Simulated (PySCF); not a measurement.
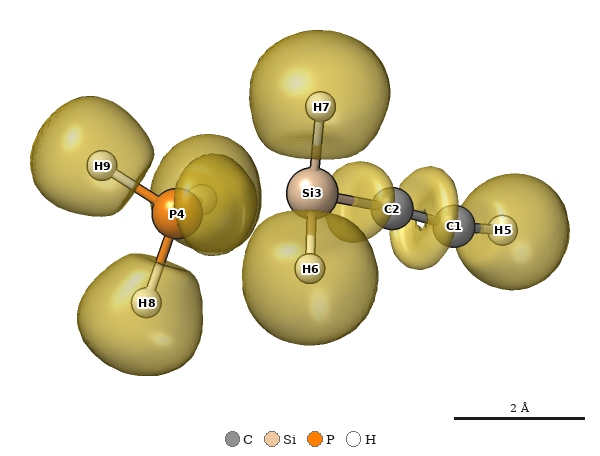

The picture shows: C₂H₆PSi (charge +1). Isosurface of the ELF at 0.85 (yellow), seen from one side. Core shells and regions of very low density are left out.

Geometry: GFN2-xTB, MD frame at 250 fs, 600 K.

All numbers below come from PySCF, PBE0/pcSseg-1, SCF density, gas phase, non-relativistic.

The calculation's input:

```
{"job": {"kind": "nmr", "xc": "PBE0", "basis": "pcSseg-1", "pop": false}, "charge": 1, "multiplicity": 1}
C      2.579000     0.083500     0.148700
C      1.410200     0.348800     0.149500
Si    -0.272400     0.992800     0.483300
P     -1.493400    -1.214100    -0.247800
H      3.570100    -0.227100    -0.099300
H     -0.490600     1.022600     1.878200
H     -0.516100     2.077800    -0.410300
H     -1.629200    -2.329300     0.726300
H     -2.625600    -1.337900    -1.018900
H     -0.640600    -1.967100    -1.053100
```

Run with:

```sh
OMP_NUM_THREADS=1 python probes_run.py task.json out
```

> Where are the electrons localised?

The surface consists of one region between bonded C–C atoms (shared pairs), one region between bonded C–Si atoms (shared pairs), six regions around hydrogen nuclei and one region wrapped around P (its valence shell).

Values along some short contacts:
C–C (1.20 Å): the ELF peaks at about 0.85 between the atoms (a multiple bond). C–Si (1.83 Å): the ELF peaks at about 0.95 between the atoms; a covalent bond.

The PBE0/pcSseg-1 NMR shielding run behind this (10 atoms in its input) took 9.1 s of wall time on one thread of Intel Xeon Platinum 8488C, with a peak memory of 0.51 GiB. The host was shared with other jobs, which can slow a run.
